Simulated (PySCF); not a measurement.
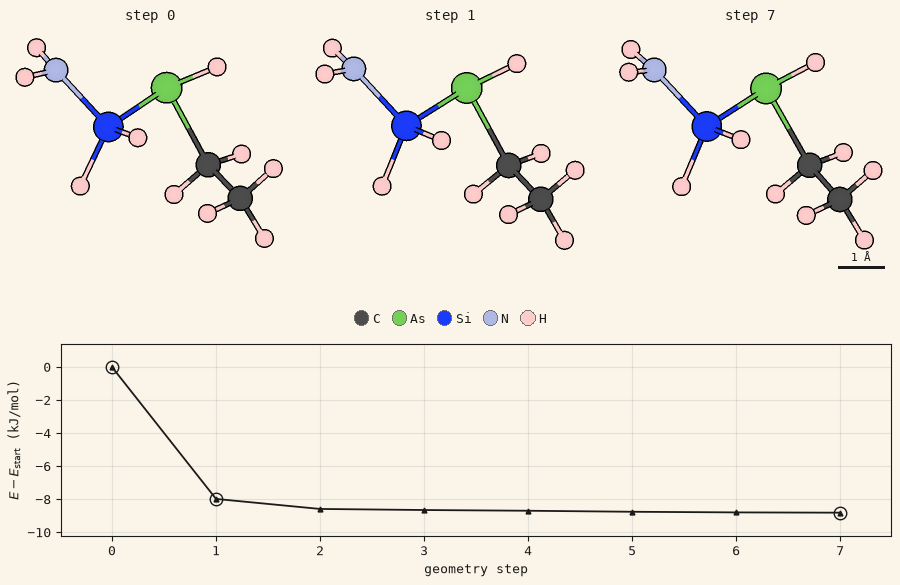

Frames of a relaxation of C$_{2}$H$_{10}$AsNSi, marked on the history of the run. The picture is a ball-and-stick view, seen from a free direction.

The start comes from GFN2-xTB.

The calculation used PBE0-D3(BJ)/def2-SVP geometry optimisation, gas phase in PySCF 2.14.0, density-fitted response routines. 

Question: Describe the path.

Answer: The largest move after the best rigid fit is that of an H atom, 0.19 Å. By element the largest moves are H 0.19 Å, As 0.06 Å, N 0.04 Å, Si 0.04 Å, C 0.03 Å. Near-neighbour distances that change, for instance: As–Si 2.328 → 2.364 Å, H–Si 1.470 → 1.496 Å, H–Si 1.485 → 1.508 Å, As–H 1.507 → 1.526 Å. Among the angles between lasting bonds that change: As–Si–H 110.8° → 105.4°, N–Si–H 103.3° → 107.0°, As–Si–H 118.8° → 115.7°. The energy falls by 8.81 kJ/mol in 7 geometry steps. The run took about 60 core-seconds on a shared host. From step 0 to 1: an H atom moves most (0.12 Å), energy −7.97 kJ/mol. From step 1 to 7: an H atom moves most (0.11 Å), energy −0.83 kJ/mol.

```csv
step,"E − E(0), kJ/mol"
0,0.00
1,-7.97
2,-8.58
3,-8.65
4,-8.69
5,-8.75
6,-8.79
7,-8.81
```
